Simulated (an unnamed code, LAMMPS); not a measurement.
# How settings change the result for liquid mixture of diethyl ether and H2O at 340 K (219 atoms), part 2 of 3

Aim: see how far forces, energy, pressure and gap of liquid mixture of diethyl ether and H2O at 340 K (219 atoms) move when the settings change, and what each change costs. A setting counts as converged where the r.m.s. difference of forces stays under 1 % of the r.m.s. force.

unnamed code; Kohn-Sham DFT, PBE+D4, PAW (set soft_2), plane waves.

The cell: 36 C, 37 O and 146 H. The network of contacts between molecules at the start is that of the classical potential that made the cell. The density was typed from a rule of thumb and may lie off the real one at this temperature. Sampling is at Γ alone, for a cell whose shortest periodic width is 14 Å.

So far. Step 4 (Support functions high): Forces differ from the reference by 9.1 meV/Å r.m.s., 1.1 % of their size, over a tolerance of 1 %; the energy by -4.5 meV/atom and the pressure by -0.048 GPa. It took 2.7 min and 20 cycles; the reference's time can't be set against it, since the two runs asked for unlike analyses.

## (5) Dispersion D3(BJ)

One dispersion term is swapped for another; the reference holds D4. Such a term doesn't depend on the density, so the levels stay.

This step: Kohn-Sham DFT, PBE+D3(BJ), PAW (set soft_2), plane waves (unnamed code).

Input file input.yaml:

```yaml
crystal:
  lattice:
    - [13.53248, 0.0, 0.0]
    - [0.0, 13.53248, 0.0]
    - [0.0, 0.0, 13.53248]
  atoms:
    [... the 219 atom lines of step 3 ...]
kpoints:
  mp_grid: { grid: [1, 1, 1] }
hamiltonian:
  xc: pbe
  dispersion: d3bj
scf:
  occupations: { method: gaussian, width: 0.05 }
output:
  forces: true
  stress: true
  populations: intrinsic
  dos:
    method: { smearing: { sigma: 0.15 } }
    de: 0.1
    projected: { site_lists: { C: [C], H: [H], O: [O] } }
  eigenvalues: true
```

Run with:

```
> dft run input.yaml --threads 8 --pin off --max-ram 15872MiB --backend cpu --events-out ev --progress --plain --runs-dir out
```

Numbers of over 12 decimals in the logs are rounded to 6 here.

The log of the run:

```text
[...]
Crystal: 219 atoms, lattice volume = 2478.176 Å³
Basis set: ecut = 420 eV, 48489 PW (Γ), exchange–correlation on 192×192×192 points (8 copies of the dense FFT grid, shifted against one another)
Bands: 475, of which v1, the nominal top of the filled ones, is band 256 counted from 1 (255 counted from 0)
Symmetry: 1 space group operations
[...]
k-points: 1
[...]
SCF iter   1: F=—  HF=-32369.793827 eV  |F-HF|=—  |Δ(HF+E_count)|=         —  Δρ=4.01e-3  dr2=7.89e-1  ethr=1.77e-3  ⟨swp⟩=6.0  Hψ=2230  notcnv=0  defer=75
[...]
SCF iter   9: F=—  HF=-32369.547244 eV  |F-HF|=—  |Δ(HF+E_count)|=   1.38e-8  Δρ=3.27e-6  dr2=2.68e-7  ethr=2.45e-10  ⟨swp⟩=2.0  Hψ=519  notcnv=0  defer=212
SCF iter  10: F=-32369.547244 eV  HF=-32369.547244 eV  |F-HF|=6.07e-9  |Δ(HF+E_count)|=   1.29e-8  Δρ=1.01e-6  dr2=3.09e-8  ethr=1.95e-11  ⟨swp⟩=16.0  Hψ=3257  notcnv=0
SCF 1 converged in 10 iterations: F = -32369.547244 eV  dr2 = 3.09e-8
[...]
SCF converged after 10 iterations
Free energy (F): -32369.547244 eV
[...]
Internal energy: -32369.547244 eV  (E = F + TS)
E sigma→0 (E₀):  -32369.547244 eV
Fermi energy:    0.057794 eV
[...]
Σ components = -32369.547244   (vs F -32369.547244, Δ=0.00e0)
--- Forces (eV/Å), atoms counted from 1 ---
  atom   1  C      0.75152418     1.23909245    -0.55332733
  atom   2  C      0.49323290     0.93032968     1.46214578
  atom   3  O     -0.81449797     0.03750613     0.54324507
  atom   4  C      2.59623910    -0.69970024     0.71392735
[...]
atom 219  H      0.64417247     0.52960717     0.73946502
  max |Σ_I F_I| component: 2.28e-5 eV/Å
--- Stress (GPa, compression-positive) ---
        0.530628      -0.392089      -0.239087
       -0.392088       0.549797      -0.576623
       -0.239087      -0.576623       0.572183
  P = ⅓ Tr σ = 0.5509 GPa (5.509 kbar)
--- Band table (eV) ---
[...]
--- intrinsic populations: 219 sites ---
  site symbol       q [e]
     0      C      4.5070
     1      C      4.1172
     2      O      6.3900
[...]
218      H      0.6299
  spilling = 0.000000 (of n_electrons = 512.000000)
```

Wall time 8.5 s (8 threads of AMD EPYC 9R45, shared host); peak memory 3.5 GiB.

Forces differ from the reference by 3.7 meV/Å r.m.s., 0.43 % of their size; the pressure by -0.053 GPa.

## (6) Cutoff 350 eV

A lower cutoff means fewer plane waves; the question is what that does to the forces. It goes from 420 to 350 eV.

This step: Kohn-Sham DFT, PBE+D4, PAW (set soft_2), plane waves (unnamed code).

input.yaml, the sections that differ from step 5:

```yaml
hamiltonian:
  xc: pbe
  dispersion: d4
output:
  forces: true
  stress: true
  populations: true
  dos:
    method: { smearing: { sigma: 0.1 } }
    de: 0.1
    projected: { site_lists: { C: [C], H: [H], O: [O] } }
  eigenvalues: true
basis:
  ecutwfc: "350 eV"
# crystal, kpoints, scf: as in step 5
```

The log of the run:

```text
Warning: basis.ecutwfc = 350 eV is below the records' recommended 420 eV, and the density's cutoff is lower with it unless basis.ecutrho_ratio is high enough to keep the records' density cutoff: compare with a run at a higher cutoff
[...]
Crystal: 219 atoms, lattice volume = 2478.176 Å³
Basis set: ecut = 350 eV, 37073 PW (Γ), exchange–correlation on 180×180×180 points (8 copies of the dense FFT grid, shifted against one another)
Bands: 475, of which v1, the nominal top of the filled ones, is band 256 counted from 1 (255 counted from 0)
Symmetry: 1 space group operations
[...]
k-points: 1
[...]
SCF iter   1: F=—  HF=-32363.408292 eV  |F-HF|=—  |Δ(HF+E_count)|=         —  Δρ=5.12e-3  dr2=8.02e-1  ethr=1.77e-3  ⟨swp⟩=6.0  Hψ=2221  notcnv=0  defer=73
[...]
SCF iter   9: F=—  HF=-32363.207113 eV  |F-HF|=—  |Δ(HF+E_count)|=   1.34e-7  Δρ=3.56e-6  dr2=2.84e-7  ethr=2.54e-10  ⟨swp⟩=2.0  Hψ=519  notcnv=0  defer=212
SCF iter  10: F=-32363.207113 eV  HF=-32363.207113 eV  |F-HF|=5.18e-9  |Δ(HF+E_count)|=   2.43e-8  Δρ=1.01e-6  dr2=3.08e-8  ethr=1.95e-11  ⟨swp⟩=15.0  Hψ=3262  notcnv=0
SCF 1 converged in 10 iterations: F = -32363.207113 eV  dr2 = 3.08e-8
[...]
SCF converged after 10 iterations
Free energy (F): -32363.207113 eV
[...]
Internal energy: -32363.207113 eV  (E = F + TS)
E sigma→0 (E₀):  -32363.207113 eV
Fermi energy:    0.057404 eV
[...]
Σ components = -32363.207113   (vs F -32363.207113, Δ=0.00e0)
--- Forces (eV/Å), atoms counted from 1 ---
  atom   1  C      0.70692758     1.20495570    -0.54479028
  atom   2  C      0.53674952     0.94723825     1.45365428
  atom   3  O     -0.79429517     0.02078932     0.54807438
  atom   4  C      2.63910371    -0.72227633     0.71153974
[...]
atom 219  H      0.64458526     0.51990495     0.72999598
  max |Σ_I F_I| component: 4.33e-5 eV/Å
--- Stress (GPa, compression-positive) ---
        0.689287      -0.400694      -0.259048
       -0.400693       0.709953      -0.583015
       -0.259048      -0.583015       0.733613
  P = ⅓ Tr σ = 0.7110 GPa (7.110 kbar)
--- Band table (eV) ---
[...]
--- Löwdin populations: 219 sites ---
  site symbol       q [e]
     0      C      4.4434
     1      C      4.0535
     2      O      6.3432
[...]
218      H      0.6200
  spilling = 0.012899 (of n_electrons = 512.000000)
```

Wall time 8.1 s (8 threads); peak memory 2.9 GiB; 59 s of CPU time.

The program notes that the cutoff lies under the one recommended for these potentials.

Forces differ from the reference by 20 meV/Å r.m.s., 2.3 % of their size, over a tolerance of 1 %; the energy by +25 meV/atom, the pressure by +0.11 GPa and the gap by -0.0081 eV.

## (7) Accuracy high

The program's preset is set to high. The cutoff stays at 420 eV, so this doesn't test the plane-wave basis.

input.yaml, as its differences from that of step 6:

```diff
@@ -23,3 +23,2 @@
   eigenvalues: true
-basis:
-  ecutwfc: "350 eV"
+accuracy: high
```

The log of the run:

```text
[...]
Crystal: 219 atoms, lattice volume = 2478.176 Å³
Basis set: ecut = 420 eV, 48489 PW (Γ), exchange–correlation on 216×216×216 points (8 copies of the dense FFT grid, shifted against one another)
Bands: 475, of which v1, the nominal top of the filled ones, is band 256 counted from 1 (255 counted from 0)
Symmetry: 1 space group operations
[...]
k-points: 1
[...]
SCF iter   1: F=—  HF=-32368.988536 eV  |F-HF|=—  |Δ(HF+E_count)|=         —  Δρ=4.01e-3  dr2=7.89e-1  ethr=1.77e-3  ⟨swp⟩=6.0  Hψ=2230  notcnv=0  defer=75
[...]
SCF iter  11: F=—  HF=-32368.742160 eV  |F-HF|=—  |Δ(HF+E_count)|=   1.26e-8  Δρ=4.01e-7  dr2=5.46e-9  ethr=6.02e-12  ⟨swp⟩=2.0  Hψ=519  notcnv=0
SCF iter  12: F=-32368.742160 eV  HF=-32368.742160 eV  |F-HF|=9.09e-11  |Δ(HF+E_count)|=   3.43e-9  Δρ=1.58e-7  dr2=7.12e-10  ethr=1.00e-12  ⟨swp⟩=5.0  Hψ=1667  notcnv=0
SCF 1 converged in 12 iterations: F = -32368.742160 eV  dr2 = 7.12e-10
[...]
SCF converged after 12 iterations
Free energy (F): -32368.742160 eV
[...]
Internal energy: -32368.742160 eV  (E = F + TS)
E sigma→0 (E₀):  -32368.742160 eV
Fermi energy:    0.057823 eV
[...]
Σ components = -32368.742160   (vs F -32368.742160, Δ=0.00e0)
--- Forces (eV/Å), atoms counted from 1 ---
  atom   1  C      0.74807834     1.23297232    -0.55205452
  atom   2  C      0.49756372     0.92832072     1.46036514
  atom   3  O     -0.81299202     0.03811846     0.54215412
  atom   4  C      2.60233671    -0.69947825     0.71235833
[...]
atom 219  H      0.64371804     0.53219765     0.74315936
  max |Σ_I F_I| component: 6.14e-6 eV/Å
--- Stress (GPa, compression-positive) ---
        0.586448      -0.391195      -0.238575
       -0.391195       0.602838      -0.576414
       -0.238575      -0.576414       0.622115
  P = ⅓ Tr σ = 0.6038 GPa (6.038 kbar)
--- Band table (eV) ---
[...]
--- Löwdin populations: 219 sites ---
  site symbol       q [e]
     0      C      4.4426
     1      C      4.0537
     2      O      6.3409
[...]
218      H      0.6216
  spilling = 0.012986 (of n_electrons = 512.000000)
```

Elapsed: 11 s, on 8 threads; peak memory 3.7 GiB; 79 s of CPU time.

Forces differ from the reference by 0.009 meV/Å r.m.s., 0.0011 % of their size, well within a tolerance of 1 %.

## (8) Support functions low

The cell is solved in localised support functions.

This step: Kohn-Sham DFT, PBE+D4, PAW (set soft_2), localised support functions (low) (unnamed code).

input.yaml, as its differences from that of step 7:

```diff
@@ -14,2 +14,4 @@
   occupations: { method: gaussian, width: 0.05 }
+  eigensolver: { kind: { support_functions: { accuracy: low } } }
+  max_iter: 150
 output:
@@ -23,2 +25 @@
   eigenvalues: true
-accuracy: high
```

The log of the run:

```text
[...]
Crystal: 219 atoms, lattice volume = 2478.176 Å³
Basis set: ecut = 420 eV, 48489 PW (Γ), exchange–correlation on 240×240×240 points (8 copies of the dense FFT grid, shifted against one another)
Bands: 308, of which v1, the nominal top of the filled ones, is band 256 counted from 1 (255 counted from 0)
Symmetry: 1 space group operations
k-points: 1
[...]
SCF iter   1: F=—  HF=-32424.348487 eV  |F-HF|=—  |Δ(HF+E_count)|=         —  Δρ=1.06e-1  dr2=2.86e2  ethr=1.00e-1
[...]
SCF iter  11: F=—  HF=-32369.705779 eV  |F-HF|=—  |Δ(HF+E_count)|=   2.70e-3  Δρ=2.75e-5  dr2=4.63e-5  ethr=4.58e-8  κ⁻¹=5.3e-5(r=7)
SCF iter  12: F=-32369.709702 eV  HF=-32369.709711 eV  |F-HF|=8.83e-6  |Δ(HF+E_count)|=   3.93e-3  Δρ=1.51e-5  dr2=1.35e-5  ethr=9.05e-9
SCF 1 converged in 12 iterations: F = -32369.728665 eV  dr2 = 1.35e-5
[...]
SCF converged after 12 iterations
[...]
Free energy (F): -32369.728665 eV
[...]
Internal energy: -32369.728665 eV  (E = F + TS)
E sigma→0 (E₀):  -32369.728665 eV
Fermi energy:    0.056619 eV
[...]
Σ components = -32369.728665   (vs F -32369.728665, Δ=0.00e0)
--- Forces (eV/Å), atoms counted from 1 ---
  atom   1  C      0.75908164     1.23965407    -0.55438568
  atom   2  C      0.48506272     0.92797363     1.45971209
  atom   3  O     -0.81362086     0.03918397     0.54147432
  atom   4  C      2.59288924    -0.69583173     0.71232724
[...]
atom 219  H      0.64525314     0.54533840     0.75762105
  max |Σ_I F_I| component: 5.07e-3 eV/Å
--- Stress (GPa, compression-positive) ---
        0.541205      -0.387790      -0.235855
       -0.387789       0.556684      -0.575125
       -0.235854      -0.575124       0.571606
  P = ⅓ Tr σ = 0.5565 GPa (5.565 kbar)
--- Band table (eV) ---
[...]
--- Löwdin populations: 219 sites ---
  site symbol       q [e]
     0      C      4.4424
     1      C      4.0537
     2      O      6.3405
[...]
218      H      0.6218
  spilling = 0.012998 (of n_electrons = 512.000000)
[...]
```

Run time: 69 s. Hardware: 8 threads; peak memory 6.3 GiB.

Keys that differ from the reference: support_functions.accuracy = "low" and scf.max_iter = 150.

Forces differ from the reference by 9.3 meV/Å r.m.s., 1.1 % of their size, over a tolerance of 1 %; the energy by -4.5 meV/atom and the pressure by -0.047 GPa. It took 69 s and 12 cycles; the reference's time can't be set against it, since the two runs asked for unlike analyses.

## (9) Cutoff 500 eV

The basis is enlarged, to see how much basis error the reference still holds. It goes from 420 to 500 eV.

This step: Kohn-Sham DFT, PBE+D4, PAW (set soft_2), plane waves (unnamed code).

input.yaml, as its differences from that of step 8:

```diff
@@ -14,4 +14,2 @@
   occupations: { method: gaussian, width: 0.05 }
-  eigensolver: { kind: { support_functions: { accuracy: low } } }
-  max_iter: 150
 output:
@@ -25 +23,3 @@
   eigenvalues: true
+basis:
+  ecutwfc: "500 eV"
```

The log of the run:

```text
[...]
Crystal: 219 atoms, lattice volume = 2478.176 Å³
Basis set: ecut = 500 eV, 62741 PW (Γ), exchange–correlation on 200×200×200 points (8 copies of the dense FFT grid, shifted against one another)
Bands: 475, of which v1, the nominal top of the filled ones, is band 256 counted from 1 (255 counted from 0)
Symmetry: 1 space group operations
[...]
k-points: 1
[...]
SCF iter   1: F=—  HF=-32369.639594 eV  |F-HF|=—  |Δ(HF+E_count)|=         —  Δρ=4.12e-3  dr2=7.96e-1  ethr=1.77e-3  ⟨swp⟩=6.0  Hψ=2228  notcnv=0  defer=75
[...]
SCF iter   9: F=—  HF=-32369.395811 eV  |F-HF|=—  |Δ(HF+E_count)|=   5.71e-8  Δρ=3.26e-6  dr2=2.66e-7  ethr=2.48e-10  ⟨swp⟩=2.0  Hψ=519  notcnv=0  defer=212
SCF iter  10: F=-32369.395811 eV  HF=-32369.395811 eV  |F-HF|=7.00e-9  |Δ(HF+E_count)|=   1.14e-8  Δρ=9.96e-7  dr2=3.00e-8  ethr=1.95e-11  ⟨swp⟩=16.0  Hψ=3274  notcnv=0
SCF 1 converged in 10 iterations: F = -32369.395811 eV  dr2 = 3.00e-8
[...]
SCF converged after 10 iterations
Free energy (F): -32369.395811 eV
[...]
Internal energy: -32369.395811 eV  (E = F + TS)
E sigma→0 (E₀):  -32369.395811 eV
Fermi energy:    0.057475 eV
[...]
Σ components = -32369.395811   (vs F -32369.395811, Δ=0.00e0)
--- Forces (eV/Å), atoms counted from 1 ---
  atom   1  C      0.75780555     1.23885421    -0.55387019
  atom   2  C      0.48565403     0.92785365     1.45966289
  atom   3  O     -0.81187638     0.03871509     0.54153422
  atom   4  C      2.59213050    -0.69544369     0.71223509
[...]
atom 219  H      0.64444526     0.53770567     0.74940655
  max |Σ_I F_I| component: 2.66e-5 eV/Å
--- Stress (GPa, compression-positive) ---
        0.563069      -0.388513      -0.235707
       -0.388512       0.579530      -0.575844
       -0.235707      -0.575845       0.595306
  P = ⅓ Tr σ = 0.5793 GPa (5.793 kbar)
--- Band table (eV) ---
[...]
--- Löwdin populations: 219 sites ---
  site symbol       q [e]
     0      C      4.4423
     1      C      4.0537
     2      O      6.3403
[...]
218      H      0.6219
  spilling = 0.013004 (of n_electrons = 512.000000)
```

Run time: 12 s. Hardware: 8 threads; peak memory 4.3 GiB.

Forces differ from the reference by 5.3 meV/Å r.m.s., 0.62 % of their size, within a tolerance of 1 %; the energy by -3.0 meV/atom and the pressure by -0.025 GPa.

## (10) Cost against change

Each row is set against the plane-wave reference (Kohn-Sham DFT, PBE+D4, PAW (set soft_2), plane waves; r.m.s. force component 0.854 eV/Å). Energies are set beside the reference only for runs with its functional, potentials and electron count. The program adds a Pulay correction for the finite basis to its stress, so pressure follows the cutoff otherwise than in a code without one. Times are for 8 threads of AMD EPYC 9R45, shared host. The reference's time includes ELF and grids, which some other runs skip.

```tsv
run	Δ force, r.m.s. (meV/Å)	share of r.m.s. force (%)	Δ energy (meV/atom)	Δ pressure (GPa)	Δ gap (eV)	cycles	time	host memory (GiB)
reference	-	-	-	-	-	10	9.7 s	3.5
support functions high	9.05	1.06	-4.52	-0.0481	5.0e-4	20	2.7 min	13
dispersion D3(BJ)	3.67	0.43	-	-0.0529	0	10	8.5 s	3.5
cutoff 350 eV	19.6	2.29	25.3	0.107	-0.0081	10	8.1 s	2.9
accuracy high	0.009	0.0011	0	0	0	12	11 s	3.7
support functions low	9.27	1.08	-4.50	-0.0473	9.0e-4	12	69 s	6.3
cutoff 500 eV	5.32	0.623	-2.98	-0.0245	9.0e-4	10	12 s	4.3
```

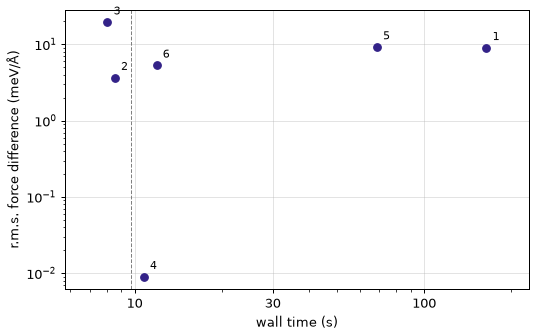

Force difference from the reference against wall time; the dashed line marks the reference's time. Points: 1 support functions high; 2 dispersion D3(BJ); 3 cutoff 350 eV; 4 accuracy high; 5 support functions low; 6 cutoff 500 eV.

## (11) What the reference run shows

The comparisons rest on this run, so its electronic structure is set out here.

Length of the force by element:

```tsv
element	coordination	atoms	mean length of the force (eV/Å)	spread	least	most
C	all	36	2.19	0.895	0.347	4.58
H	all	146	1.15	0.529	0.0551	3.65
O	all	37	0.877	0.671	0.145	3.67
```

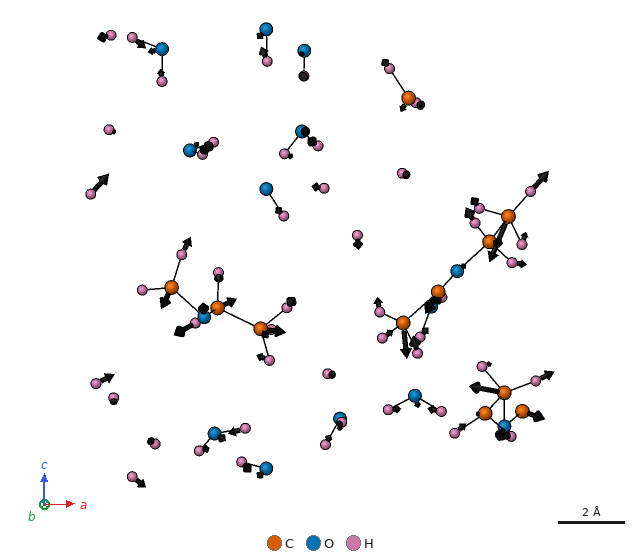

Forces as arrows; the longest in the cell is 4.58 eV/Å. Drawn is a slice 4 Å thick, seen along the normal of the ac plane. Bonds to atoms that aren't drawn are left out.

Intrinsic-atomic-orbital charges by element:

```tsv
element	coordination	atoms	mean charge (e)	spread	least	most
C	all	36	-0.327	0.208	-0.578	-0.0938
H	all	146	0.253	0.103	0.126	0.402
O	all	37	-0.679	0.175	-0.844	-0.332
```

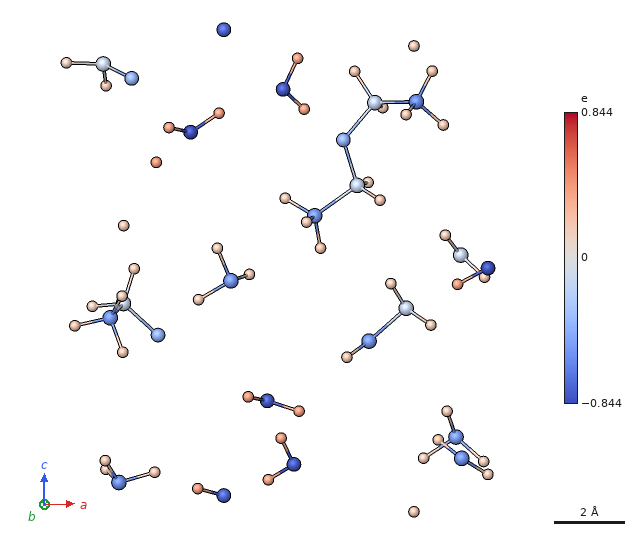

Atoms coloured by intrinsic-atomic-orbital charge. Drawn is a slice 4 Å thick, seen along the normal of the ac plane. Bonds to atoms that aren't drawn are left out.

Density of states as counts of states in windows of 1 eV (from the Fermi level), total and the larger projections:

```tsv
from (eV)	to (eV)	total	O p	H s	C p	C s
-18	-17	0.0	0.0	0.0	0.0	0.0
-17	-16	7.5	0.9	1.7	0.5	4.3
-16	-15	13.9	1.3	3.2	1.1	7.8
-15	-14	14.5	0.1	4.1	1.8	7.4
-14	-13	0.1	0.0	0.0	0.0	0.1
-13	-12	10.0	1.3	3.0	1.8	3.5
-12	-11	23.8	2.3	7.4	5.2	7.6
-11	-10	10.2	5.3	3.1	0.9	0.7
-10	-9	43.8	23.8	11.6	7.2	0.4
-9	-8	42.2	16.6	10.3	14.0	0.4
-8	-7	25.6	3.8	5.3	15.5	0.4
-7	-6	44.8	16.1	9.4	16.3	0.2
-6	-5	65.2	19.4	16.1	26.7	0.2
-5	-4	61.6	29.6	11.7	17.7	0.2
-4	-3	47.7	39.7	3.4	3.6	0.1
-3	-2	24.3	20.3	2.1	1.5	0.1
-2	-1	2.9	1.9	0.6	0.3	0.0
-1	1	0.0	0.0	0.0	0.0	0.0
1	2	1.9	0.1	1.1	0.1	0.1
2	3	12.3	0.5	5.5	0.7	1.1
3	4	28.4	1.1	11.6	2.6	2.4
4	5	40.4	1.8	13.6	5.6	2.4
```

Between -24 and -18 eV lie 74 more states.

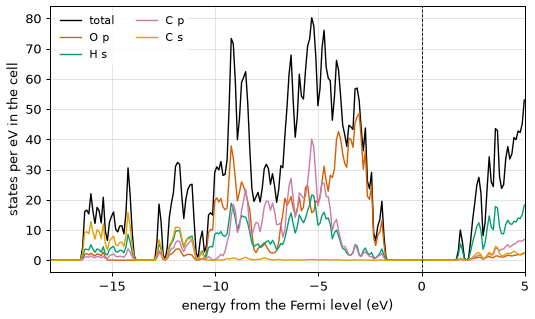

Total and projected density of states, with the broadening of the input.

The levels nearest the highest filled one (over half full), pooled over k-points and spins:

```tsv
level less the highest filled one (eV)	occupation
-0.572	2
-0.537	2
-0.529	2
-0.240	2
-0.0563	2
0	2
3.80	0
4.36	0
4.50	0
4.57	0
4.65	0
4.74	0
```

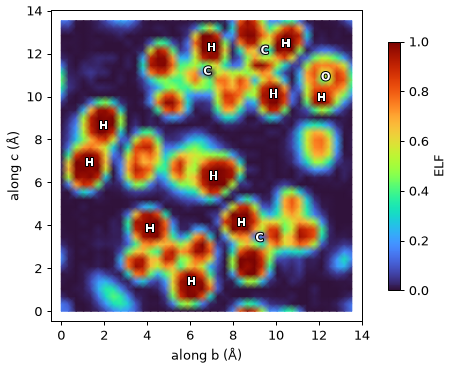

ELF in the bc plane at fractional x = 0.130, with atoms of H and C and O within 0.2 Å of it. It is the smooth field of the valence electrons, not physical close to the nuclei. The map starts off the cell's origin, so that atoms lie inside it.

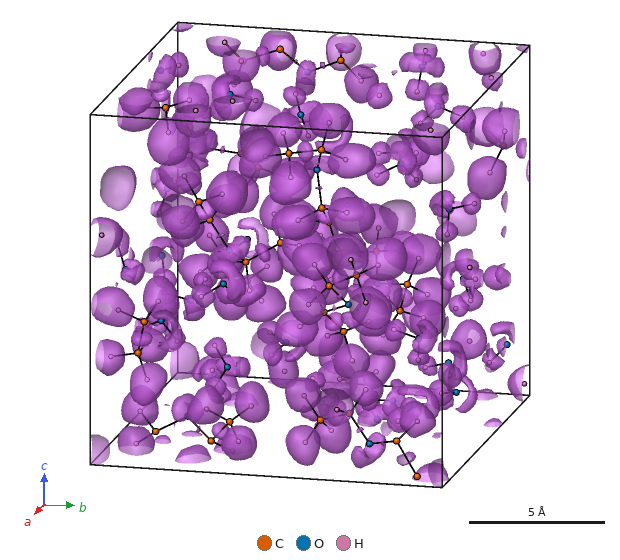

Surface of ELF = 0.85. Bonds to atoms that aren't drawn are left out.

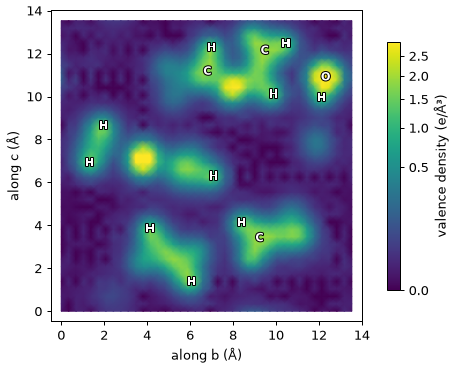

Valence density in the bc plane at fractional x = 0.130, with atoms of H and C and O within 0.2 Å of it. It is the smooth field of the valence electrons, not physical close to the nuclei. The map starts off the cell's origin, so that atoms lie inside it. The colour scale is stretched toward low values.

Mean intrinsic-atomic-orbital charges: C -0.33, H +0.25, O -0.68 e. The largest share in the top eV of filled states is O p (81 % of the projected weight), and in the lowest eV of empty states H s (64 % of the projected weight).

(Continued in part 3 of 3.)

[Logs are printed without paths, hosts, clocks, repeated set-up lines and the standing remarks that a program may print on its own settings, such as how far it seeks lower states.]

[Hosts, paths, dates, database ids (printed as entryN), source tags and the programs' standing remarks are cut or masked in the printed files.]
